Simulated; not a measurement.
# Layer-resolved density of states of Mg/Ir(100)

The density of states of Mg/Ir(100), projected onto the atoms of each layer (r²SCAN, 6 × 6 k-points in the plane). Symbols along the top name the layers, the dashed line is the Fermi level. The brightest or darkest 1 % of values share one colour.

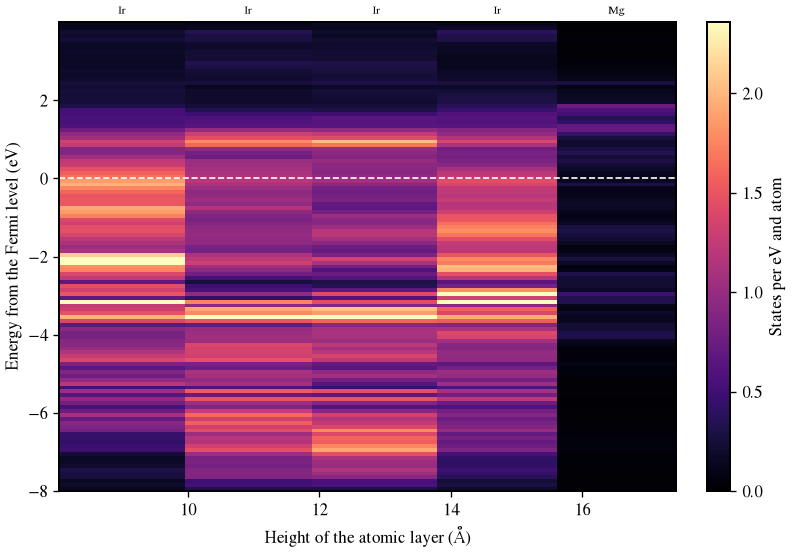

Within 1 eV of the Fermi level the Ir layer at 9.0 Å has the most states, 1.49 per eV and atom, and the Mg layer at 16.5 Å (one atom a cell, where full layers have four) the fewest, 0.19. There is one Mg atom to 29.5 Å² of surface. Mg sits on the upper face alone, in hollows; whether it would rather sit elsewhere isn't told here. The lower face is bare. Spin–orbit coupling is left out.

Unless a measurement is named, the values are calculated.

Run time: 11 min on 4 threads of Intel Xeon Platinum 8259CL at 2.50GHz (Skylake/Cascade Lake), shared host (relaxation of atoms and DOS, r2SCAN, MgIr16, 17 atoms, k-mesh 6×6×1, cutoff 500 eV).
